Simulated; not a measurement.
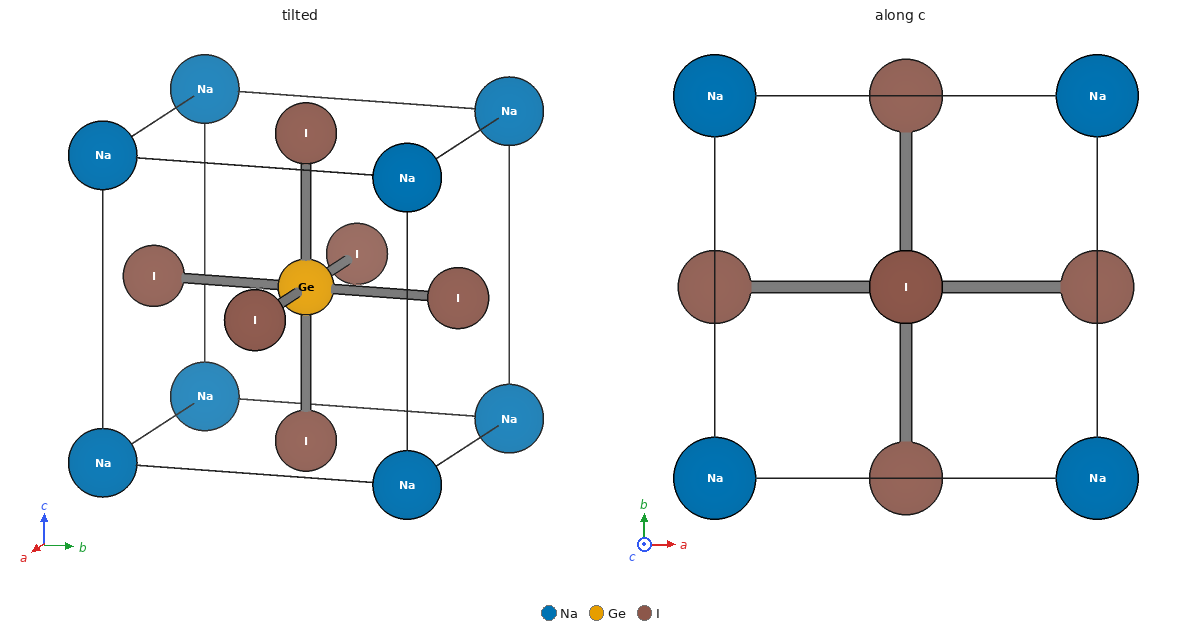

Drawn in the ball-and-stick manner and seen slightly off an axis and along the c axis. The conventional unit cell is drawn as a box.

NaGeI3, space group P4/mmm (No. 123), a = 5.978 Å, b = 5.978 Å, c = 5.864 Å, α = 90.00°, β = 90.00°, γ = 90.00°. The initial geometry was a structure type filled with these elements by a generator (whether the compound takes this form wasn't checked). The cell was then strained or its atoms displaced on purpose. A calculation with the program used it as input.

This one geometry was computed with an electronic-structure code (DFT, plane waves, PAW) at three levels of theory: PBE, HSE06 and r2SCAN. It was relaxed with r2SCAN and then strained.

How does the band gap change with the level of theory?

PBE: a gap of 0.47 eV, direct; r2SCAN: a gap of 0.53 eV, direct; HSE06: a gap of 0.84 eV, direct.

Collect the results in a table.

| level | cutoff (eV) | k-mesh of the run's cell | gap (eV) | pressure (GPa) |
| --- | --- | --- | --- | --- |
| PBE | 420 | 4×4×4 | 0.47 | -0.1 |
| HSE06 | 420 | 4×4×4 | 0.84 | -0.5 |
| r2SCAN | 500 | 4×4×4 | 0.53 | -0.5 |

Gaps are taken on the k-mesh, the band path or extra points of each run.

Wall-clock times with 5 atoms in the input: PBE single point, 3.8 s; r2SCAN single point, 8 s; HSE06 single point, 2.2 min. They ran on 4 threads of Arm Neoverse V1. This isn't a like-for-like benchmark. The hosts were shared, so the times are rough. The program was a development build.
